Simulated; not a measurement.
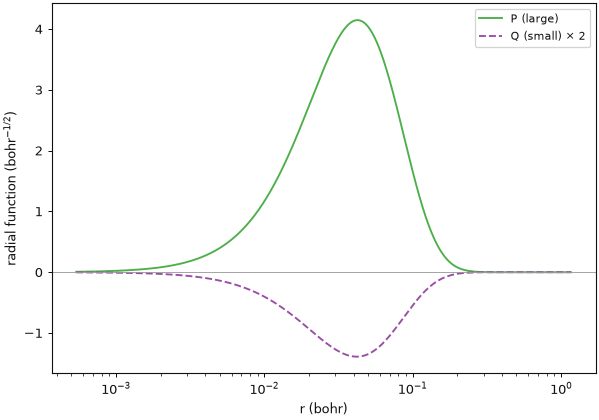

The Np⁸³⁺ ion in the configuration [He] 2s2 2p5 5f1 (2p1/2: 2, 2p3/2: 3, 5f5/2: 1). All numbers are computed, not measured: Dirac Kohn-Sham, BLYP, spin-unpolarised, spherical densities, finite nucleus (the in-house radial solver).

The plot shows the large and small radial components of one occupied spinor.

> Which spinor (n, l, j) is it?

It is 2p3/2. The spinor has κ = −2: the large component has l = 1 and 0 radial nodes, the small one has l = 2. The small component carries 2.7 % of the norm; ⟨r⟩ = 0.0539 bohr and the eigenvalue is −26.06 keV. The nodes of P give n − l − 1 and its extent picks the shell; Q has as many nodes as P for κ < 0 and one more for κ > 0.

Time and hardware: the run behind this took 0.07 s (wall time) on one thread (processor not recorded).
